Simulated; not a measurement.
**SiH$_{3}$OF: molecular dynamics (part 1 of 5)**

System: SiH$_{3}$OF.
Method: RKS r2SCANh/def2-SVP.

It belongs to a series of runs on one base structure; here: dynamics from the highest image of the converged band. Figures and captions count atoms from 1; the log counts them from 0 in places.

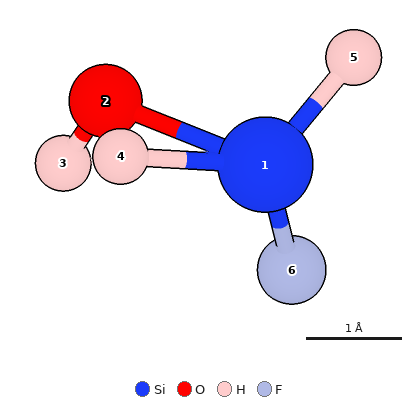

**Figure 1.** The structure as given in the input (ball-and-stick view, seen at a tilt; atoms are numbered from 1 in the order of the input). Bond lengths as drawn: F–Si 1.64 Å, H–O 0.97 Å, H–Si 1.50 to 1.63 Å and O–Si 1.90 Å.

The input:
```yaml
crystal:
  periodic: [false, false, false]
  atoms:
    - { symbol: Si, position_ang: [0.177676, 0.073516, -0.350748] }
    - { symbol: O, position_ang: [0.681102, 0.194429, 1.472403] }
    - { symbol: H, position_ang: [0.550177, -0.664125, 1.907795] }
    - { symbol: H, position_ang: [1.529904, -0.034966, 0.544965] }
    - { symbol: H, position_ang: [-0.741954, 1.251184, -0.511046] }
    - { symbol: F, position_ang: [-0.837606, -1.207437, -0.288067] }
basis:
  gaussian: { orbitals: def2-SVP }
hamiltonian:
  xc: r2scanh
md:
  timestep: 0.5
  n_steps: 200
  ensemble: nve
  temperature: 100.0
  initial_velocities: maxwell_boltzmann
  seed: 3933
```

Hardware: 1 thread of Arm Neoverse V1, 24 GiB of memory available, shared host.

Command:
```bash
dft run input.yaml --threads 1 --pin off --max-ram 2048MiB --backend cpu --events-out ev --progress --plain --runs-dir out
```

Output:
```
Engine: dft, aarch64-unknown-linux-gnu
Functional definition: r2SCANh
  parameter a = 0.1
  parameter k0 = 0.174
  parameter k1 = 0.065
  parameter a1 = 4.9479
  exchange = (1 - a)*r2scan_x(k0 = k0, k1 = k1, a1 = a1) + a*exact_x
  correlation = r2scan_c
614 factors; integrals over basis functions are off by at most 4.6e-4 eV
mean field evaluation 1: about -12675.4692 eV, gradient 5.1e1 eV
mean field evaluation 2: about -12657.2329 eV, gradient 1.1e2 eV
mean field evaluation 4: about -12679.8935 eV, gradient 7.9e0 eV
mean field evaluation 8: about -12680.0076 eV, gradient 8.6e-2 eV
mean field -12680.00757909 eV, -465.9816837137 hartree, gradient 5.9e-5 eV, S^2 0.000000; 0 other end points of the search recorded, 0 dependent functions left out
the calculation of the forces begins
reference -12680.00758636 eV, -465.9816839810 hartree; 17, 17 occupied and 44, 44 virtual orbitals, 614 factors
md step     0: t =     0.00 fs  T =   100.0 K  F+E_penalty+E_count = -12680.00757909 eV  E_kin = 0.051704 eV  conserved = -12679.95587509 eV  (24 SCF iters)
these checks for a lower state are left out or cut short: starts, cluster_reference, orbital_swaps, neighbouring_geometries, increment
614 factors; integrals over basis functions are off by at most 4.6e-4 eV
mean field evaluation 16: about -12680.0015 eV, gradient 6.5e-1 eV
mean field -12680.00591499 eV, -465.9816225591 hartree, gradient 2.7e-5 eV, S^2 0.000000; 0 other end points of the search recorded, 0 dependent functions left out
the calculation of the forces begins
reference -12680.00592225 eV, -465.9816228260 hartree; 17, 17 occupied and 44, 44 virtual orbitals, 614 factors
md step     1: t =     0.50 fs  T =    96.9 K  F+E_penalty+E_count = -12680.00591499 eV  E_kin = 0.050083 eV  conserved = -12679.95583233 eV  (25 SCF iters)
[... from here on the SCF iterations and repeated set-up lines of each step are left out, up to the last step ...]
md step     2: t =     1.00 fs  T =    88.8 K  F+E_penalty+E_count = -12680.00162713 eV  E_kin = 0.045935 eV  conserved = -12679.95569244 eV  (25 SCF iters)
md step     3: t =     1.50 fs  T =    80.1 K  F+E_penalty+E_count = -12679.99691903 eV  E_kin = 0.041396 eV  conserved = -12679.95552268 eV  (26 SCF iters)
md step     4: t =     2.00 fs  T =    75.4 K  F+E_penalty+E_count = -12679.99441887 eV  E_kin = 0.039001 eV  conserved = -12679.95541779 eV  (25 SCF iters)
md step     5: t =     2.50 fs  T =    78.0 K  F+E_penalty+E_count = -12679.99574621 eV  E_kin = 0.040311 eV  conserved = -12679.95543560 eV  (26 SCF iters)
md step     6: t =     3.00 fs  T =    87.2 K  F+E_penalty+E_count = -12680.00064741 eV  E_kin = 0.045094 eV  conserved = -12679.95555326 eV  (25 SCF iters)
md step     7: t =     3.50 fs  T =    99.9 K  F+E_penalty+E_count = -12680.00733408 eV  E_kin = 0.051648 eV  conserved = -12679.95568618 eV  (26 SCF iters)
md step     8: t =     4.00 fs  T =   112.2 K  F+E_penalty+E_count = -12680.01375185 eV  E_kin = 0.058001 eV  conserved = -12679.95575059 eV  (25 SCF iters)
md step     9: t =     4.50 fs  T =   122.1 K  F+E_penalty+E_count = -12680.01886581 eV  E_kin = 0.063153 eV  conserved = -12679.95571286 eV  (25 SCF iters)
md step    10: t =     5.00 fs  T =   130.8 K  F+E_penalty+E_count = -12680.02321350 eV  E_kin = 0.067619 eV  conserved = -12679.95559467 eV  (25 SCF iters)
md step    11: t =     5.50 fs  T =   141.5 K  F+E_penalty+E_count = -12680.02860846 eV  E_kin = 0.073160 eV  conserved = -12679.95544812 eV  (25 SCF iters)
md step    12: t =     6.00 fs  T =   158.6 K  F+E_penalty+E_count = -12680.03735068 eV  E_kin = 0.082024 eV  conserved = -12679.95532689 eV  (25 SCF iters)
md step    13: t =     6.50 fs  T =   185.9 K  F+E_penalty+E_count = -12680.05138427 eV  E_kin = 0.096115 eV  conserved = -12679.95526916 eV  (25 SCF iters)
md step    14: t =     7.00 fs  T =   225.1 K  F+E_penalty+E_count = -12680.07168918 eV  E_kin = 0.116398 eV  conserved = -12679.95529157 eV  (25 SCF iters)
md step    15: t =     7.50 fs  T =   275.9 K  F+E_penalty+E_count = -12680.09802194 eV  E_kin = 0.142632 eV  conserved = -12679.95538961 eV  (25 SCF iters)
md step    16: t =     8.00 fs  T =   335.5 K  F+E_penalty+E_count = -12680.12901538 eV  E_kin = 0.173477 eV  conserved = -12679.95553825 eV  (24 SCF iters)
md step    17: t =     8.50 fs  T =   400.2 K  F+E_penalty+E_count = -12680.16259916 eV  E_kin = 0.206899 eV  conserved = -12679.95570048 eV  (24 SCF iters)
md step    18: t =     9.00 fs  T =   465.7 K  F+E_penalty+E_count = -12680.19662367 eV  E_kin = 0.240787 eV  conserved = -12679.95583640 eV  (24 SCF iters)
md step    19: t =     9.50 fs  T =   529.1 K  F+E_penalty+E_count = -12680.22950141 eV  E_kin = 0.273583 eV  conserved = -12679.95591813 eV  (24 SCF iters)
md step    20: t =    10.00 fs  T =   589.3 K  F+E_penalty+E_count = -12680.26063160 eV  E_kin = 0.304697 eV  conserved = -12679.95593506 eV  (24 SCF iters)
md step    21: t =    10.50 fs  T =   647.2 K  F+E_penalty+E_count = -12680.29051066 eV  E_kin = 0.334628 eV  conserved = -12679.95588312 eV  (24 SCF iters)
md step    22: t =    11.00 fs  T =   705.8 K  F+E_penalty+E_count = -12680.32067705 eV  E_kin = 0.364923 eV  conserved = -12679.95575356 eV  (24 SCF iters)
md step    23: t =    11.50 fs  T =   769.9 K  F+E_penalty+E_count = -12680.35364583 eV  E_kin = 0.398084 eV  conserved = -12679.95556206 eV  (24 SCF iters)
md step    24: t =    12.00 fs  T =   845.3 K  F+E_penalty+E_count = -12680.39245479 eV  E_kin = 0.437040 eV  conserved = -12679.95541469 eV  (24 SCF iters)
md step    25: t =    12.50 fs  T =   935.3 K  F+E_penalty+E_count = -12680.43905935 eV  E_kin = 0.483567 eV  conserved = -12679.95549285 eV  (24 SCF iters)
md step    26: t =    13.00 fs  T =  1036.7 K  F+E_penalty+E_count = -12680.49192383 eV  E_kin = 0.536035 eV  conserved = -12679.95588867 eV  (24 SCF iters)
md step    27: t =    13.50 fs  T =  1138.4 K  F+E_penalty+E_count = -12680.54504375 eV  E_kin = 0.588588 eV  conserved = -12679.95645541 eV  (24 SCF iters)
md step    28: t =    14.00 fs  T =  1225.0 K  F+E_penalty+E_count = -12680.59026055 eV  E_kin = 0.633365 eV  conserved = -12679.95689555 eV  (24 SCF iters)
md step    29: t =    14.50 fs  T =  1285.3 K  F+E_penalty+E_count = -12680.62156789 eV  E_kin = 0.664568 eV  conserved = -12679.95699986 eV  (24 SCF iters)
md step    30: t =    15.00 fs  T =  1317.8 K  F+E_penalty+E_count = -12680.63811336 eV  E_kin = 0.681340 eV  conserved = -12679.95677288 eV  (24 SCF iters)
md step    31: t =    15.50 fs  T =  1330.1 K  F+E_penalty+E_count = -12680.64410770 eV  E_kin = 0.687738 eV  conserved = -12679.95636966 eV  (24 SCF iters)
md step    32: t =    16.00 fs  T =  1335.5 K  F+E_penalty+E_count = -12680.64646678 eV  E_kin = 0.690496 eV  conserved = -12679.95597094 eV  (24 SCF iters)
md step    33: t =    16.50 fs  T =  1346.7 K  F+E_penalty+E_count = -12680.65199458 eV  E_kin = 0.696292 eV  conserved = -12679.95570273 eV  (24 SCF iters)
md step    34: t =    17.00 fs  T =  1372.7 K  F+E_penalty+E_count = -12680.66534285 eV  E_kin = 0.709723 eV  conserved = -12679.95561976 eV  (24 SCF iters)
md step    35: t =    17.50 fs  T =  1416.4 K  F+E_penalty+E_count = -12680.68807152 eV  E_kin = 0.732351 eV  conserved = -12679.95572051 eV  (24 SCF iters)
md step    36: t =    18.00 fs  T =  1475.0 K  F+E_penalty+E_count = -12680.71860779 eV  E_kin = 0.762637 eV  conserved = -12679.95597079 eV  (24 SCF iters)
md step    37: t =    18.50 fs  T =  1540.4 K  F+E_penalty+E_count = -12680.75275563 eV  E_kin = 0.796437 eV  conserved = -12679.95631883 eV  (24 SCF iters)
md step    38: t =    19.00 fs  T =  1601.1 K  F+E_penalty+E_count = -12680.78453853 eV  E_kin = 0.827852 eV  conserved = -12679.95668665 eV  (24 SCF iters)
md step    39: t =    19.50 fs  T =  1645.0 K  F+E_penalty+E_count = -12680.80749922 eV  E_kin = 0.850556 eV  conserved = -12679.95694347 eV  (23 SCF iters)
md step    40: t =    20.00 fs  T =  1663.1 K  F+E_penalty+E_count = -12680.81680260 eV  E_kin = 0.859891 eV  conserved = -12679.95691184 eV  (24 SCF iters)
md step    41: t =    20.50 fs  T =  1654.5 K  F+E_penalty+E_count = -12680.81193026 eV  E_kin = 0.855445 eV  conserved = -12679.95648563 eV  (24 SCF iters)
md step    42: t =    21.00 fs  T =  1629.2 K  F+E_penalty+E_count = -12680.79817786 eV  E_kin = 0.842351 eV  conserved = -12679.95582712 eV  (23 SCF iters)
md step    43: t =    21.50 fs  T =  1603.2 K  F+E_penalty+E_count = -12680.78429100 eV  E_kin = 0.828915 eV  conserved = -12679.95537608 eV  (24 SCF iters)
md step    44: t =    22.00 fs  T =  1587.6 K  F+E_penalty+E_count = -12680.77632725 eV  E_kin = 0.820841 eV  conserved = -12679.95548668 eV  (24 SCF iters)
md step    45: t =    22.50 fs  T =  1579.7 K  F+E_penalty+E_count = -12680.77279226 eV  E_kin = 0.816748 eV  conserved = -12679.95604387 eV  (24 SCF iters)
md step    46: t =    23.00 fs  T =  1565.8 K  F+E_penalty+E_count = -12680.76618270 eV  E_kin = 0.809603 eV  conserved = -12679.95658016 eV  (24 SCF iters)
md step    47: t =    23.50 fs  T =  1533.1 K  F+E_penalty+E_count = -12680.74942605 eV  E_kin = 0.792695 eV  conserved = -12679.95673128 eV  (24 SCF iters)
md step    48: t =    24.00 fs  T =  1478.8 K  F+E_penalty+E_count = -12680.72105331 eV  E_kin = 0.764578 eV  conserved = -12679.95647505 eV  (24 SCF iters)
md step    49: t =    24.50 fs  T =  1411.1 K  F+E_penalty+E_count = -12680.68562321 eV  E_kin = 0.729609 eV  conserved = -12679.95601423 eV  (24 SCF iters)
md step    50: t =    25.00 fs  T =  1344.5 K  F+E_penalty+E_count = -12680.65075998 eV  E_kin = 0.695184 eV  conserved = -12679.95557626 eV  (24 SCF iters)
md step    51: t =    25.50 fs  T =  1292.7 K  F+E_penalty+E_count = -12680.62367092 eV  E_kin = 0.668366 eV  conserved = -12679.95530535 eV  (24 SCF iters)
md step    52: t =    26.00 fs  T =  1264.1 K  F+E_penalty+E_count = -12680.60882150 eV  E_kin = 0.653565 eV  conserved = -12679.95525626 eV  (24 SCF iters)
md step    53: t =    26.50 fs  T =  1260.2 K  F+E_penalty+E_count = -12680.60698843 eV  E_kin = 0.651562 eV  conserved = -12679.95542593 eV  (24 SCF iters)
md step    54: t =    27.00 fs  T =  1275.5 K  F+E_penalty+E_count = -12680.61528137 eV  E_kin = 0.659503 eV  conserved = -12679.95577880 eV  (24 SCF iters)
md step    55: t =    27.50 fs  T =  1298.8 K  F+E_penalty+E_count = -12680.62777807 eV  E_kin = 0.671535 eV  conserved = -12679.95624306 eV  (23 SCF iters)
md step    56: t =    28.00 fs  T =  1315.5 K  F+E_penalty+E_count = -12680.63682489 eV  E_kin = 0.680148 eV  conserved = -12679.95667720 eV  (24 SCF iters)
md step    57: t =    28.50 fs  T =  1312.4 K  F+E_penalty+E_count = -12680.63543296 eV  E_kin = 0.678582 eV  conserved = -12679.95685114 eV  (24 SCF iters)
md step    58: t =    29.00 fs  T =  1284.9 K  F+E_penalty+E_count = -12680.62087002 eV  E_kin = 0.664329 eV  conserved = -12679.95654079 eV  (24 SCF iters)
md step    59: t =    29.50 fs  T =  1241.8 K  F+E_penalty+E_count = -12680.59784765 eV  E_kin = 0.642069 eV  conserved = -12679.95577862 eV  (23 SCF iters)
md step    60: t =    30.00 fs  T =  1204.3 K  F+E_penalty+E_count = -12680.57768789 eV  E_kin = 0.622656 eV  conserved = -12679.95503207 eV  (23 SCF iters)
md step    61: t =    30.50 fs  T =  1192.2 K  F+E_penalty+E_count = -12680.57131737 eV  E_kin = 0.616406 eV  conserved = -12679.95491088 eV  (24 SCF iters)
md step    62: t =    31.00 fs  T =  1208.8 K  F+E_penalty+E_count = -12680.58056083 eV  E_kin = 0.625022 eV  conserved = -12679.95553894 eV  (24 SCF iters)
md step    63: t =    31.50 fs  T =  1237.8 K  F+E_penalty+E_count = -12680.59639035 eV  E_kin = 0.639992 eV  conserved = -12679.95639864 eV  (24 SCF iters)
md step    64: t =    32.00 fs  T =  1255.9 K  F+E_penalty+E_count = -12680.60623330 eV  E_kin = 0.649353 eV  conserved = -12679.95688047 eV  (24 SCF iters)
md step    65: t =    32.50 fs  T =  1249.6 K  F+E_penalty+E_count = -12680.60286535 eV  E_kin = 0.646078 eV  conserved = -12679.95678714 eV  (24 SCF iters)
md step    66: t =    33.00 fs  T =  1221.0 K  F+E_penalty+E_count = -12680.58763580 eV  E_kin = 0.631326 eV  conserved = -12679.95630979 eV  (24 SCF iters)
md step    67: t =    33.50 fs  T =  1183.9 K  F+E_penalty+E_count = -12680.56788819 eV  E_kin = 0.612139 eV  conserved = -12679.95574941 eV  (24 SCF iters)
md step    68: t =    34.00 fs  T =  1154.8 K  F+E_penalty+E_count = -12680.55242843 eV  E_kin = 0.597101 eV  conserved = -12679.95532784 eV  (23 SCF iters)
md step    69: t =    34.50 fs  T =  1146.6 K  F+E_penalty+E_count = -12680.54796837 eV  E_kin = 0.592818 eV  conserved = -12679.95515042 eV  (24 SCF iters)
md step    70: t =    35.00 fs  T =  1164.4 K  F+E_penalty+E_count = -12680.55730775 eV  E_kin = 0.602067 eV  conserved = -12679.95524080 eV  (24 SCF iters)
md step    71: t =    35.50 fs  T =  1205.5 K  F+E_penalty+E_count = -12680.57886610 eV  E_kin = 0.623292 eV  conserved = -12679.95557442 eV  (24 SCF iters)
md step    72: t =    36.00 fs  T =  1259.1 K  F+E_penalty+E_count = -12680.60710095 eV  E_kin = 0.651021 eV  conserved = -12679.95608043 eV  (24 SCF iters)
md step    73: t =    36.50 fs  T =  1309.7 K  F+E_penalty+E_count = -12680.63377172 eV  E_kin = 0.677159 eV  conserved = -12679.95661281 eV  (24 SCF iters)
md step    74: t =    37.00 fs  T =  1341.3 K  F+E_penalty+E_count = -12680.65041046 eV  E_kin = 0.693481 eV  conserved = -12679.95692900 eV  (23 SCF iters)
md step    75: t =    37.50 fs  T =  1344.9 K  F+E_penalty+E_count = -12680.65213727 eV  E_kin = 0.695369 eV  conserved = -12679.95676845 eV  (24 SCF iters)
md step    76: t =    38.00 fs  T =  1325.6 K  F+E_penalty+E_count = -12680.64145495 eV  E_kin = 0.685368 eV  conserved = -12679.95608656 eV  (24 SCF iters)
md step    77: t =    38.50 fs  T =  1302.2 K  F+E_penalty+E_count = -12680.62856422 eV  E_kin = 0.673284 eV  conserved = -12679.95527992 eV  (24 SCF iters)
md step    78: t =    39.00 fs  T =  1296.5 K  F+E_penalty+E_count = -12680.62533274 eV  E_kin = 0.670336 eV  conserved = -12679.95499680 eV  (24 SCF iters)
md step    79: t =    39.50 fs  T =  1316.1 K  F+E_penalty+E_count = -12680.63599834 eV  E_kin = 0.680484 eV  conserved = -12679.95551420 eV  (24 SCF iters)
md step    80: t =    40.00 fs  T =  1347.8 K  F+E_penalty+E_count = -12680.65327968 eV  E_kin = 0.696860 eV  conserved = -12679.95641973 eV  (24 SCF iters)
md step    81: t =    40.50 fs  T =  1367.6 K  F+E_penalty+E_count = -12680.66416814 eV  E_kin = 0.707112 eV  conserved = -12679.95705635 eV  (24 SCF iters)
md step    82: t =    41.00 fs  T =  1358.3 K  F+E_penalty+E_count = -12680.65938833 eV  E_kin = 0.702279 eV  conserved = -12679.95710921 eV  (24 SCF iters)
md step    83: t =    41.50 fs  T =  1318.2 K  F+E_penalty+E_count = -12680.63826625 eV  E_kin = 0.681569 eV  conserved = -12679.95669686 eV  (24 SCF iters)
md step    84: t =    42.00 fs  T =  1259.4 K  F+E_penalty+E_count = -12680.60727673 eV  E_kin = 0.651163 eV  conserved = -12679.95611328 eV  (25 SCF iters)
md step    85: t =    42.50 fs  T =  1199.3 K  F+E_penalty+E_count = -12680.57569920 eV  E_kin = 0.620093 eV  conserved = -12679.95560603 eV  (23 SCF iters)
md step    86: t =    43.00 fs  T =  1153.5 K  F+E_penalty+E_count = -12680.55171676 eV  E_kin = 0.596407 eV  conserved = -12679.95530972 eV  (23 SCF iters)
md step    87: t =    43.50 fs  T =  1131.2 K  F+E_penalty+E_count = -12680.54015671 eV  E_kin = 0.584888 eV  conserved = -12679.95526895 eV  (23 SCF iters)
md step    88: t =    44.00 fs  T =  1133.8 K  F+E_penalty+E_count = -12680.54167011 eV  E_kin = 0.586196 eV  conserved = -12679.95547455 eV  (24 SCF iters)
md step    89: t =    44.50 fs  T =  1154.6 K  F+E_penalty+E_count = -12680.55285045 eV  E_kin = 0.596971 eV  conserved = -12679.95587898 eV  (23 SCF iters)
md step    90: t =    45.00 fs  T =  1181.1 K  F+E_penalty+E_count = -12680.56706326 eV  E_kin = 0.610681 eV  conserved = -12679.95638268 eV  (24 SCF iters)
md step    91: t =    45.50 fs  T =  1197.9 K  F+E_penalty+E_count = -12680.57615241 eV  E_kin = 0.619343 eV  conserved = -12679.95680901 eV  (24 SCF iters)
md step    92: t =    46.00 fs  T =  1192.2 K  F+E_penalty+E_count = -12680.57331268 eV  E_kin = 0.616397 eV  conserved = -12679.95691561 eV  (24 SCF iters)
md step    93: t =    46.50 fs  T =  1161.0 K  F+E_penalty+E_count = -12680.55678361 eV  E_kin = 0.600264 eV  conserved = -12679.95651956 eV  (24 SCF iters)
md step    94: t =    47.00 fs  T =  1115.3 K  F+E_penalty+E_count = -12680.53237859 eV  E_kin = 0.576648 eV  conserved = -12679.95573107 eV  (24 SCF iters)
md step    95: t =    47.50 fs  T =  1076.3 K  F+E_penalty+E_count = -12680.51156328 eV  E_kin = 0.556512 eV  conserved = -12679.95505164 eV  (23 SCF iters)
md step    96: t =    48.00 fs  T =  1061.9 K  F+E_penalty+E_count = -12680.50406304 eV  E_kin = 0.549032 eV  conserved = -12679.95503089 eV  (23 SCF iters)
md step    97: t =    48.50 fs  T =  1072.2 K  F+E_penalty+E_count = -12680.51009030 eV  E_kin = 0.554383 eV  conserved = -12679.95570762 eV  (23 SCF iters)
md step    98: t =    49.00 fs  T =  1089.4 K  F+E_penalty+E_count = -12680.51982756 eV  E_kin = 0.563274 eV  conserved = -12679.95655333 eV  (23 SCF iters)
md step    99: t =    49.50 fs  T =  1090.7 K  F+E_penalty+E_count = -12680.52091626 eV  E_kin = 0.563911 eV  conserved = -12679.95700546 eV  (23 SCF iters)
md step   100: t =    50.00 fs  T =  1063.3 K  F+E_penalty+E_count = -12680.50666550 eV  E_kin = 0.549768 eV  conserved = -12679.95689794 eV  (24 SCF iters)
md step   101: t =    50.50 fs  T =  1010.3 K  F+E_penalty+E_count = -12680.47877058 eV  E_kin = 0.522356 eV  conserved = -12679.95641481 eV  (23 SCF iters)
md step   102: t =    51.00 fs  T =   945.7 K  F+E_penalty+E_count = -12680.44478035 eV  E_kin = 0.488941 eV  conserved = -12679.95583897 eV  (23 SCF iters)
md step   103: t =    51.50 fs  T =   886.7 K  F+E_penalty+E_count = -12680.41382503 eV  E_kin = 0.458441 eV  conserved = -12679.95538422 eV  (23 SCF iters)
md step   104: t =    52.00 fs  T =   847.2 K  F+E_penalty+E_count = -12680.39319496 eV  E_kin = 0.438033 eV  conserved = -12679.95516216 eV  (22 SCF iters)
md step   105: t =    52.50 fs  T =   834.0 K  F+E_penalty+E_count = -12680.38644065 eV  E_kin = 0.431228 eV  conserved = -12679.95521230 eV  (23 SCF iters)
md step   106: t =    53.00 fs  T =   845.5 K  F+E_penalty+E_count = -12680.39266745 eV  E_kin = 0.437139 eV  conserved = -12679.95552815 eV  (23 SCF iters)
md step   107: t =    53.50 fs  T =   871.5 K  F+E_penalty+E_count = -12680.40666492 eV  E_kin = 0.450610 eV  conserved = -12679.95605528 eV  (24 SCF iters)
md step   108: t =    54.00 fs  T =   896.0 K  F+E_penalty+E_count = -12680.41992159 eV  E_kin = 0.463267 eV  conserved = -12679.95665452 eV  (24 SCF iters)
md step   109: t =    54.50 fs  T =   901.2 K  F+E_penalty+E_count = -12680.42301524 eV  E_kin = 0.465947 eV  conserved = -12679.95706783 eV  (23 SCF iters)
md step   110: t =    55.00 fs  T =   875.7 K  F+E_penalty+E_count = -12680.40972520 eV  E_kin = 0.452748 eV  conserved = -12679.95697715 eV  (23 SCF iters)
md step   111: t =    55.50 fs  T =   822.9 K  F+E_penalty+E_count = -12680.38173614 eV  E_kin = 0.425489 eV  conserved = -12679.95624690 eV  (24 SCF iters)
```

Cost: the r2SCANh/def2-SVP dynamics run behind this (6 atoms in its input) took 8.1 min of wall time on one thread of Arm Neoverse V1. The machine was shared with other jobs. The program was a development build.
